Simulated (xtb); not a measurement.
Al₂H₄: frequency calculation

Al₂H₄, SMILES [AlH2][AlH2], computed with GFN2-xTB (xtb 6.7.1).

The geometry was optimised with GFN2-xTB.

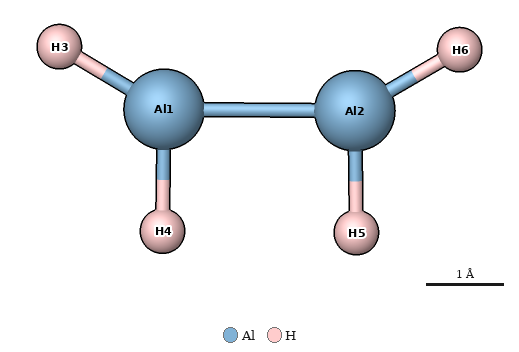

*The structure as given in the input (ball-and-stick view, seen on its broad side; atoms are numbered from 1 in the order of the input). Sticks mark near contacts.*

Bond lengths as drawn: Al–Al 2.50 Å and Al–H 1.59 to 1.60 Å.

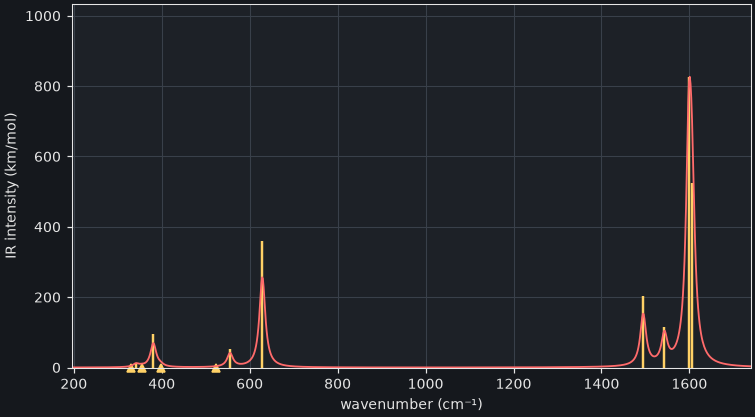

*Harmonic infrared spectrum, unscaled: sticks (degenerate modes added up, dark ones marked on the axis) with a Lorentzian envelope of 16 cm⁻¹ full width, scaled to the tallest stick.*

12 modes from 329 to 1606 cm⁻¹, none imaginary. The strongest line is at 1599 cm⁻¹ (827 km/mol). All modes, in cm⁻¹ (km/mol): 329 (0.0), 341 (12.5), 354 (3.3), 381 (95), 397 (6.3), 524 (0.0), 555 (54), 629 (359), 1495 (205), 1543 (116), 1599 (827), 1606 (523).

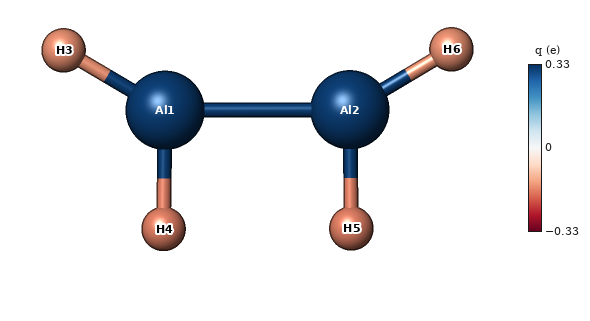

*Mulliken charges, as the colour of each atom (ball-and-stick view, seen on its broad side; atoms are numbered from 1 in the order of the input).*

By element: Al +0.31 and H −0.16 to −0.15 e.

The input and output of the run follow.

Input file (mol.xyz):
```
6
Al2H4
Al    -0.85409000    -0.94754000     0.01048000
Al     0.44988000     1.16889000     0.24331000
H     -2.19598000    -1.76810000     0.27460000
H      0.36630000    -1.63905000    -0.76422000
H      1.69161000     0.51215000    -0.52771000
H      0.54227000     2.67366000     0.76354000
```

File .CHRG:
```
0
```

File .UHF:
```
0
```

Command:
```bash
xtb mol.xyz --gfn2 --hess > out.txt 2> xtb.err
```

Log:
```
* xtb version 6.7.1
   ID    Z sym.   atoms
    1   13 Al     1, 2
    2    1 H      3-6

           -------------------------------------------------
          |                Calculation Setup                |
           -------------------------------------------------

          program call               : xtb mol.xyz --gfn2 --hess
          coordinate file            : mol.xyz
          omp threads                :                     1

           -------------------------------------------------
          |                 G F N 2 - x T B                 |
           -------------------------------------------------

      * Hamiltonian:
        H0-scaling (s, p, d)           1.850000    2.230000    2.230000
        zeta-weighting                 0.500000
      * Dispersion:
        s8                             2.700000
        a1                             0.520000
        a2                             5.000000
        s9                             5.000000
      * Repulsion:
        kExp                           1.500000    1.000000
        rExp                           1.000000
      * Coulomb:
        alpha                          2.000000
        third order                    shell-resolved
        anisotropic                    true
        a3                             3.000000
        a5                             4.000000
        cn-shift                       1.200000
        cn-exp                         4.000000
        max-rad                        5.000000

          ...................................................
          :                      SETUP                      :
          :.................................................:
          :  # basis functions                  24          :
          :  # atomic orbitals                  22          :
          :  # shells                           10          :
          :  # electrons                        10          :
          :  max. iterations                   250          :
          :  Hamiltonian                  GFN2-xTB          :
          :  restarted?                      false          :
          :  GBSA solvation                  false          :
          :  PC potential                    false          :
          :  electronic temp.          300.0000000     K    :
          :  accuracy                    1.0000000          :
          :  -> integral cutoff          0.2500000E+02      :
          :  -> integral neglect         0.1000000E-07      :
          :  -> SCF convergence          0.1000000E-05 Eh   :
          :  -> wf. convergence          0.1000000E-03 e    :
          :  Broyden damping             0.4000000          :
          :  net charge                          0          :
          :  unpaired electrons                  0          :
          ...................................................

 iter      E             dE          RMSdq      gap      omega  full diag
   1     -4.0557197 -0.405572E+01  0.303E+01    2.19       0.0  T
   2     -4.1430165 -0.872968E-01  0.182E+01    2.22       1.0  T
   3     -4.1523063 -0.928979E-02  0.672E+00    2.51       1.0  T
   4     -4.1525230 -0.216742E-03  0.180E+00    2.65       1.0  T
   5     -4.1538707 -0.134762E-02  0.615E-01    2.66       1.0  T
   6     -4.1539083 -0.376865E-04  0.223E-01    2.65       1.0  T
   7     -4.1539262 -0.179003E-04  0.196E-01    2.65       1.0  T
   8     -4.1539348 -0.852696E-05  0.109E-01    2.65       1.0  T
   9     -4.1539367 -0.188956E-05  0.691E-02    2.65       1.0  T
  10     -4.1539380 -0.131135E-05  0.380E-03    2.65      10.7  T
  11     -4.1539380 -0.260717E-08  0.135E-03    2.65      30.2  T
  12     -4.1539380 -0.457256E-09  0.827E-04    2.65      49.4  T
  13     -4.1539380 -0.101801E-09  0.534E-04    2.65      76.5  T

   *** convergence criteria satisfied after 13 iterations ***

         #    Occupation            Energy/Eh            Energy/eV
      -------------------------------------------------------------
         1        2.0000           -0.5093481             -13.8601
         2        2.0000           -0.4695251             -12.7764
         3        2.0000           -0.4112754             -11.1914
         4        2.0000           -0.4097424             -11.1497
         5        2.0000           -0.3501250              -9.5274 (HOMO)
         6                         -0.2527864              -6.8787 (LUMO)
         7                         -0.2364905              -6.4352
         8                         -0.2346224              -6.3844
         9                         -0.2197805              -5.9805
        10                         -0.2139568              -5.8221
       ...                                ...                  ...
        22                          1.8749116              51.0189
      -------------------------------------------------------------
                  HL-Gap            0.0973386 Eh            2.6487 eV
             Fermi-level           -0.3014557 Eh           -8.2030 eV

 SCC (total)                   0 d,  0 h,  0 min,  0.002 sec
 SCC setup                      ...        0 min,  0.000 sec (  2.522%)
 Dispersion                     ...        0 min,  0.000 sec (  1.013%)
 classical contributions        ...        0 min,  0.000 sec (  0.416%)
 integral evaluation            ...        0 min,  0.000 sec ( 17.054%)
 iterations                     ...        0 min,  0.001 sec ( 55.693%)
 molecular gradient             ...        0 min,  0.001 sec ( 21.507%)
 printout                       ...        0 min,  0.000 sec (  1.517%)

         :::::::::::::::::::::::::::::::::::::::::::::::::::::
         ::                     SUMMARY                     ::
         :::::::::::::::::::::::::::::::::::::::::::::::::::::
         :: total energy              -4.128026992808 Eh    ::
         :: gradient norm              0.000034603303 Eh/a0 ::
         :: HOMO-LUMO gap              2.648717920628 eV    ::
         ::.................................................::
         :: SCC energy                -4.153937664619 Eh    ::
         :: -> isotropic ES            0.032631543515 Eh    ::
         :: -> anisotropic ES          0.012344691280 Eh    ::
         :: -> anisotropic XC         -0.017348520970 Eh    ::
         :: -> dispersion             -0.002438894436 Eh    ::
         :: repulsion energy           0.025910671812 Eh    ::
         :: add. restraining           0.000000000000 Eh    ::
         :: total charge               0.000000000000 e     ::
         :::::::::::::::::::::::::::::::::::::::::::::::::::::

           -------------------------------------------------
          |                Numerical Hessian                |
           -------------------------------------------------
step length          :   0.00500
SCC accuracy         :   0.30000
Hessian scale factor :   1.00000
frozen atoms in %    :   0.00000    0
RMS gradient         :   0.00003
estimated CPU  time      0.00 min

writing file <hessian>.

 projected vibrational frequencies (cm⁻¹)
eigval :       -0.00    -0.00    -0.00     0.00     0.00     0.00
eigval :      329.33   341.44   354.06   380.86   397.34   524.44
eigval :      555.32   628.81  1494.95  1543.16  1598.82  1605.91
           -------------------------------------------------
          |                Property Printout                |
           -------------------------------------------------

    * Orbital Energies and Occupations

         #    Occupation            Energy/Eh            Energy/eV
      -------------------------------------------------------------
         1        2.0000           -0.5093465             -13.8600
         2        2.0000           -0.4695239             -12.7764
         3        2.0000           -0.4112750             -11.1914
         4        2.0000           -0.4097420             -11.1496
         5        2.0000           -0.3501244              -9.5274 (HOMO)
         6                         -0.2527859              -6.8787 (LUMO)
         7                         -0.2364899              -6.4352
         8                         -0.2346215              -6.3844
         9                         -0.2197794              -5.9805
        10                         -0.2139556              -5.8220
        11                         -0.1911506              -5.2015
        12                         -0.1753648              -4.7719
        13                         -0.1716769              -4.6716
        14                         -0.1241540              -3.3784
        15                         -0.0577626              -1.5718
        16                          0.0382664               1.0413
       ...                                ...                  ...
        22                          1.8749131              51.0190
      -------------------------------------------------------------
                  HL-Gap            0.0973385 Eh            2.6487 eV
             Fermi-level           -0.3014552 Eh           -8.2030 eV

     #   Z          covCN         q      C6AA      α(0)
     1  13 Al       2.681     0.311    95.004    19.889
     2  13 Al       2.681     0.311    95.004    19.889
     3   1 H        0.868    -0.148     7.645     4.330
     4   1 H        0.865    -0.163     8.419     4.544
     5   1 H        0.865    -0.163     8.423     4.545
     6   1 H        0.868    -0.148     7.643     4.330

 Mol. C6AA /au·bohr⁶  :        932.845210
 Mol. C8AA /au·bohr⁸  :      52418.712086
 Mol. α(0) /au        :         57.527404

Wiberg/Mayer (AO) data.
largest (>0.10) Wiberg bond orders for each atom

 ---------------------------------------------------------------------------
     #   Z sym  total        # sym  WBO       # sym  WBO       # sym  WBO
 ---------------------------------------------------------------------------
     1  13 Al   2.835 --     2 Al   0.940     3 H    0.896     4 H    0.795
                             5 H    0.147
     2  13 Al   2.835 --     1 Al   0.940     6 H    0.896     5 H    0.795
                             4 H    0.146
     3   1 H    0.978 --     1 Al   0.896
     4   1 H    0.974 --     1 Al   0.795     2 Al   0.146
     5   1 H    0.974 --     2 Al   0.795     1 Al   0.147
     6   1 H    0.978 --     2 Al   0.896
 ---------------------------------------------------------------------------

Topologies differ in total number of bonds
Writing topology from bond orders to xtbtopo.mol

molecular dipole:
                 x           y           z       tot (Debye)
 q only:       -0.407       0.223       0.256
   full:       -0.441       0.241       0.277       1.459
molecular quadrupole (traceless):
                xx          xy          yy          xz          yz          zz
 q only:       -0.704      -2.244      -2.540       1.340      -1.635       3.244
  q+dip:       -0.420      -1.149      -1.331       0.777      -0.907       1.751
   full:       -2.701      -4.480      -5.829       4.712      -4.848       8.530

           -------------------------------------------------
          |               Frequency Printout                |
           -------------------------------------------------
 projected vibrational frequencies (cm⁻¹)
eigval :       -0.00    -0.00    -0.00     0.00     0.00     0.00
eigval :      329.33   341.44   354.06   380.86   397.34   524.44
eigval :      555.32   628.81  1494.95  1543.16  1598.82  1605.91
 reduced masses (amu)
   1: 20.44   2: 19.81   3: 23.20   4: 19.38   5: 24.10   6: 13.67   7:  1.27   8:  1.85
   9:  5.63  10:  2.65  11: 21.41  12:  5.13  13:  5.41  14:  2.15  15:  1.68  16:  1.72
  17:  2.05  18:  2.43
 IR intensities (km·mol⁻¹)
   1:  2.00   2:  3.29   3:  0.66   4:  2.93   5:  0.26   6:  5.59   7:  0.00   8: 12.51
   9:  3.30  10: 94.83  11:  6.29  12:  0.00  13: 53.98  14:359.01  15:204.51  16:116.31
  17:826.57  18:523.34
 Raman intensities (Ä⁴*amu⁻¹)
   1:  0.00   2:  0.00   3:  0.00   4:  0.00   5:  0.00   6:  0.00   7:  0.00   8:  0.00
   9:  0.00  10:  0.00  11:  0.00  12:  0.00  13:  0.00  14:  0.00  15:  0.00  16:  0.00
Molecule has the following symmetry elements: (C2) 2*(sigma)
It seems to be the C2v point group
  17:  0.00  18:  0.00
 output can be read by thermo (or use thermo option).
 writing <g98.out> molden fake output.
 recommended (thermochemical) frequency scaling factor: 1.0
           -------------------------------------------------
          |             Thermodynamic Functions             |
           -------------------------------------------------

c2v symmetry found (for desy threshold:  0.10E+00) used in thermo

          ...................................................
          :                      SETUP                      :
          :.................................................:
          :  # frequencies                          12      :
          :  # imaginary freq.                       0      :
          :  linear?                             false      :
          :  only rotor calc.                    false      :
          :  symmetry                              c2v      :
          :  rotational number                       2      :
          :  scaling factor                  1.0000000      :
          :  rotor cutoff                   50.0000000 cm⁻¹ :
          :  imag. cutoff                  -20.0000000 cm⁻¹ :
          :.................................................:

    mode    ω/cm⁻¹     T·S(HO)/kcal·mol⁻¹    T·S(FR)/kcal·mol⁻¹   T·S(vib)
   ------------------------------------------------------------------------
   ------------------------------------------------------------------------

   temp. (K)  partition function   enthalpy   heat capacity  entropy
                                   cal/mol     cal/K/mol   cal/K/mol   J/K/mol
 298.15  VIB   3.25                 1447.119     11.303      7.199
         ROT  0.101E+05              888.752      2.981     21.311
         INT  0.330E+05             2335.871     14.284     28.510
         TR   0.427E+27             1481.254      4.968     38.077
         TOT                        3817.1250    19.2517    66.5867   278.5988

       T/K    H(0)-H(T)+PV         H(T)/Eh          T*S/Eh         G(T)/Eh
   ------------------------------------------------------------------------
    298.15    0.608298E-02    0.283052E-01    0.316375E-01   -0.333226E-02
   ------------------------------------------------------------------------

         :::::::::::::::::::::::::::::::::::::::::::::::::::::
         ::                  THERMODYNAMIC                  ::
         :::::::::::::::::::::::::::::::::::::::::::::::::::::
         :: total free energy          -4.131359252120 Eh   ::
         ::.................................................::
         :: total energy               -4.128026992862 Eh   ::
         :: zero point energy           0.022222261591 Eh   ::
         :: G(RRHO) w/o ZPVE           -0.025554520850 Eh   ::
         :: G(RRHO) contrib.           -0.003332259258 Eh   ::
         :::::::::::::::::::::::::::::::::::::::::::::::::::::

           -------------------------------------------------
          | TOTAL ENERGY               -4.128026992862 Eh   |
          | TOTAL ENTHALPY             -4.099721755314 Eh   |
          | TOTAL FREE ENERGY          -4.131359252120 Eh   |
          | GRADIENT NORM               0.000034623892 Eh/α |
          | HOMO-LUMO GAP               2.648716060830 eV   |
           -------------------------------------------------

------------------------------------------------------------------------
------------------------------------------------------------------------
 total:
 *  cpu-time:     0 d,  0 h,  0 min,  0.056 sec
 * ratio c/w:     0.999 speedup
 SCF:
 *  cpu-time:     0 d,  0 h,  0 min,  0.002 sec
 * ratio c/w:     0.994 speedup
 analytical hessian:
 *  cpu-time:     0 d,  0 h,  0 min,  0.048 sec
 * ratio c/w:     1.000 speedup
```

File vibspectrum:
```
$vibrational spectrum
#  mode     symmetry     wave number   IR intensity    selection rules
#                         cm**(-1)      (km*mol⁻¹)        IR
     1                      -0.00         0.00000          -
     2                      -0.00         0.00000          -
     3                      -0.00         0.00000          -
     4                       0.00         0.00000          -
     5                       0.00         0.00000          -
     6                       0.00         0.00000          -
     7        a            329.33         0.00029         NO
     8        a            341.44        12.50764         YES
     9        a            354.06         3.29949         YES
    10        a            380.86        94.83500         YES
    11        a            397.34         6.28747         YES
    12        a            524.44         0.00086         NO
    13        a            555.32        53.98261         YES
    14        a            628.81       359.00854         YES
    15        a           1494.95       204.51490         YES
    16        a           1543.16       116.31135         YES
    17        a           1598.82       826.57042         YES
    18        a           1605.91       523.34168         YES
$end
```

Standard error:
```
normal termination of xtb
```

Results in brief:

- outcome: converged
- electrons treated: 10
- total energy: −4.128027 hartree
- dispersion energy: −0.002439 hartree
- basis functions: 24
- HOMO: −9.53 eV
- LUMO: −6.88 eV
- zero-point energy: 0.022222 hartree
- dipole moment: 1.46 D
- wavenumbers, lowest and highest: 329 and 1606 cm⁻¹
- hardware: 1 thread of Intel Xeon (Granite Rapids), 64 GiB of memory available, shared host
- peak memory: 0.075 GiB
